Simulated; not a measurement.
# Calculations on BSiNH7OF

### Relaxation

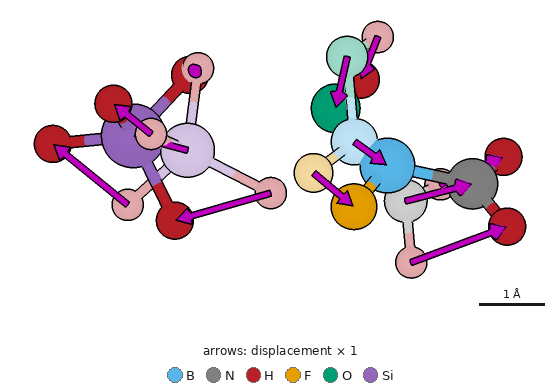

This is a relaxation of BSiNH7OF. The starting structure is drawn faded, the final one solid; purple arrows show the displacements, at their true length. The two geometries are superimposed by the best rigid fit.

A ball-and-stick model, seen at a tilt.

The run was meant to prepare an end point of a later path (reaction) calculation, from a guessed geometry; whether the relaxed structure still is that end point isn't judged here.

The calculation used RHF/6-31G*.

Input file:
```yaml
crystal:
  periodic: [false, false, false]
  atoms:
    - { symbol: B, position_ang: [0.150045, -0.290189, 0.247197] }
    - { symbol: "N", position_ang: [0.048063, -0.80506, 1.620845] }
    - { symbol: H, position_ang: [-0.795774, -1.085076, 2.063605] }
    - { symbol: H, position_ang: [0.864288, -0.960972, 2.167504] }
    - { symbol: F, position_ang: [1.349336, 0.004946, -0.221388] }
    - { symbol: O, position_ang: [-0.903333, -0.114591, -0.579193] }
    - { symbol: H, position_ang: [-1.742222, -0.344808, -0.210105] }
    - { symbol: Si, position_ang: [-0.440268, 2.733789, 0.974335] }
    - { symbol: H, position_ang: [-1.855328, 2.789609, 0.553935] }
    - { symbol: H, position_ang: [-0.185777, 3.857842, 1.899978] }
    - { symbol: H, position_ang: [0.430585, 2.875696, -0.202758] }
    - { symbol: H, position_ang: [-0.187313, 1.465114, 1.661444] }
basis:
  gaussian: { orbitals: "6-31G*" }
hamiltonian:
  xc: hf
relax:
  f_tol: 0.03
  max_steps: 50
```

Command:
```bash
dft run input.yaml --threads 1 --pin off --max-ram 2048MiB --backend cpu --events-out ev --progress --plain --runs-dir out
```

Question: Atoms of which element are displaced furthest, and by how much?

Answer: Hydrogen: up to 1.77 Å, against 1.20 Å for nitrogen.

Question: Describe the change and its energy.

Answer: The atom that moves furthest after the best rigid fit is H4 (1.77 Å). By element the largest moves are H 1.77 Å, N 1.20 Å, Si 0.92 Å, O 0.88 Å, F 0.83 Å, B 0.64 Å. Among the contacts that change: B1–N2 1.471 → 1.407 Å, Si8–H12 1.465 → 1.475 Å, B1–O6 1.350 → 1.358 Å, B1–F5 1.321 → 1.326 Å. The energy falls by 45.5 kJ/mol in 31 accepted moves (34 points after the start). The largest force component goes from 2.2 to 0.029 eV/Å. The line search rejected the trial steps at points 4, 22, 31 of the run, counted from 0. The forces were under the threshold at step 30 (counted from 0), but the run went on from there. Cost: 89 s on 1 thread of Arm Neoverse V2, on a shared host, peak memory 0.17 GiB.

Limits of the set-up: the start holds two separate molecules, 2.3 Å apart at their closest, whose relative position is a soft coordinate and is computed without a dispersion correction; Hartree-Fock leaves out electron correlation.

### Relaxation

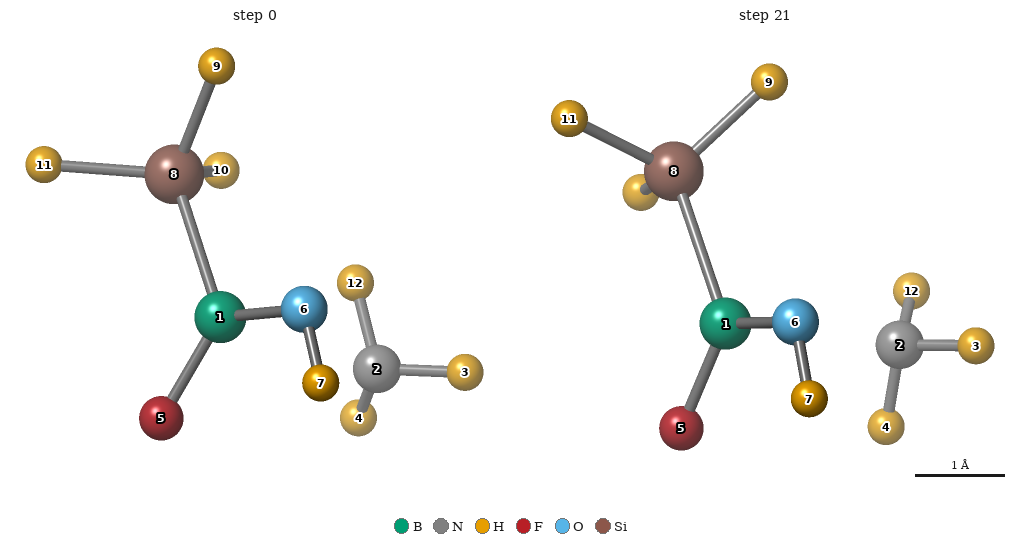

The structure of BSiNH₇OF before (left) and after (right) a relaxation, at one scale.

A ball-and-stick model, seen from a free direction.

The run was meant to prepare an end point of a later path (reaction) calculation, from a guessed geometry; whether the relaxed structure still is that end point isn't judged here.

The calculation used an electronic-structure code, RHF/6-31G*.

The input:
```yaml
crystal:
  periodic: [false, false, false]
  atoms:
    - { symbol: B, position_ang: [-0.231757, 0.551679, -0.296903] }
    - { symbol: "N", position_ang: [-0.011928, -0.224138, 2.33083] }
    - { symbol: H, position_ang: [-0.70376, -0.784971, 2.794263] }
    - { symbol: H, position_ang: [0.853556, -0.34355, 2.828007] }
    - { symbol: F, position_ang: [0.90276, -0.029772, -0.674927] }
    - { symbol: O, position_ang: [-1.3848, -0.115238, -0.512743] }
    - { symbol: H, position_ang: [-1.248167, -1.011135, -0.796614] }
    - { symbol: Si, position_ang: [-0.276248, 2.430531, 0.343178] }
    - { symbol: H, position_ang: [-1.628857, 3.005617, 0.149599] }
    - { symbol: H, position_ang: [0.0643, 2.602604, 1.772992] }
    - { symbol: H, position_ang: [0.683683, 3.284273, -0.39833] }
    - { symbol: H, position_ang: [-0.286481, 0.760401, 2.436049] }
basis:
  gaussian: { orbitals: "6-31G*" }
hamiltonian:
  xc: hf
relax:
  f_tol: 0.03
  max_steps: 50
output:
  orbitals: {}
```

Command:
```bash
dft run input.yaml --threads 1 --pin off --max-ram 2048MiB --backend cpu --events-out ev --progress --plain --runs-dir out
```

Describe what moved and what it gained.

Answer. The energy falls by 0.274 eV in 20 accepted moves (21 points after the start). The largest force component goes from 1.4 to 0.03 eV/Å. The line search rejected the trial step at point 6 of the run, counted from 0. The atom that moves furthest after the best rigid fit is H10 (1.05 Å). By element the largest moves are H 1.05 Å, F 0.40 Å, N 0.31 Å, O 0.26 Å, B 0.14 Å, Si 0.12 Å. Near-neighbour distances that change, for instance: B1–Si8 1.985 → 2.033 Å, N2–H12 1.028 → 1.004 Å, B1–F5 1.330 → 1.337 Å. Bond angles that change, for instance: B1–Si8–H10 114.6° → 111.3°. Among other motions, groups turn about B1–Si8 by about 55°. Cost: 61 s on 1 thread of Arm Neoverse V2 (shared host), peak memory 0.17 GiB.

Limits of the set-up: Hartree-Fock leaves out electron correlation.

### Path

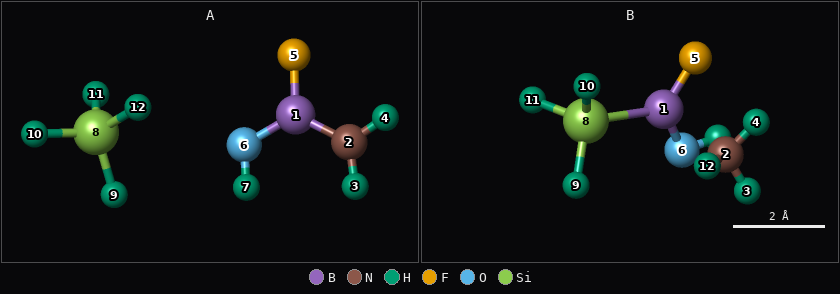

The two relaxed end points of a path for BSiNH$_{7}$OF, made up at the start of BNH3OF and SiH₄. Style: ball-and-stick. Shown face on.

Computed with RHF/6-31G* in the program.

Set-up: 5 movable images; climbing image; force threshold 0.05 eV/Å; iteration limit 60.

Start:
```xyz
12

B     0.3573   -0.7955    0.5503
N     0.0146   -1.9623    1.2586
H    -0.9057   -2.2058    1.5462
H     0.7080   -2.6266    1.5189
F     1.6300   -0.5960    0.2342
O    -0.5219    0.1618    0.1577
H    -1.4233   -0.0008    0.3918
Si   -0.6185    3.6220    0.8581
H    -1.9480    2.9790    0.8021
H    -0.8046    5.0447    1.2138
H     0.0428    3.5325   -0.4548
H     0.2015    2.9731    1.8985
```

End:
```xyz
12

B    -0.0497    0.7064   -0.2669
N    -0.1658   -0.2523    2.3010
H    -0.9002   -0.9359    2.2938
H     0.7056   -0.7418    2.3878
F     1.2016    0.2501   -0.3811
O    -1.0319   -0.0532   -0.7980
H    -0.7075   -0.8748   -1.1470
Si   -0.4336    2.5618    0.4702
H    -1.7509    2.6065    1.1422
H     0.5971    2.9739    1.4495
H    -0.4499    3.5831   -0.6054
H    -0.2826    0.3024    3.1294
```

Predict the minimum-energy path and its barrier.

The energy climbs by 162.7 kJ/mol to image 4 and then falls by 39.2 kJ/mol, so the end point sits at +123.4 kJ/mol. Breaking: B1–N2 (1.41 → 1.77 at the top → 2.74 Å), Si8–H12 (1.48 → 3.28 at the top → 3.49 Å). Forming: B1–Si8 (4.53 → 2.07 at the top → 2.03 Å), N2–H12 (4.98 → 1.01 at the top → 1.00 Å). The band is converged.

Energies of the converged images:

```json
{"image": "0", "path (Å)": "0.00", "E (kJ/mol)": "0.0"}
{"image": "1", "path (Å)": "2.33", "E (kJ/mol)": "1.1"}
{"image": "2", "path (Å)": "4.65", "E (kJ/mol)": "1.3"}
{"image": "3", "path (Å)": "6.98", "E (kJ/mol)": "60.1"}
{"image": "4", "path (Å)": "9.31", "E (kJ/mol)": "162.7"}
{"image": "5", "path (Å)": "12.29", "E (kJ/mol)": "127.3"}
{"image": "6", "path (Å)": "15.28", "E (kJ/mol)": "123.4"}
```

The geometry at the top of the path:

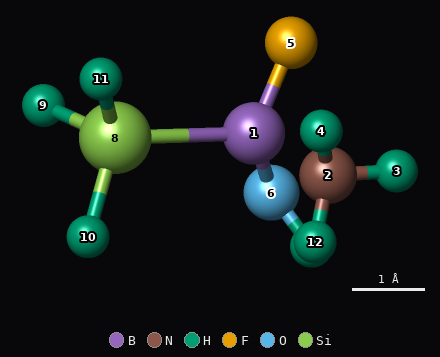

Limits of the set-up: the start holds two separate molecules, 3.1 Å apart at their closest, whose relative position is a soft coordinate and is computed without a dispersion correction; Hartree-Fock leaves out electron correlation.

Cost: 5.3 min on 1 thread of Arm Neoverse V2, with other jobs on the host, peak memory 0.19 GiB.
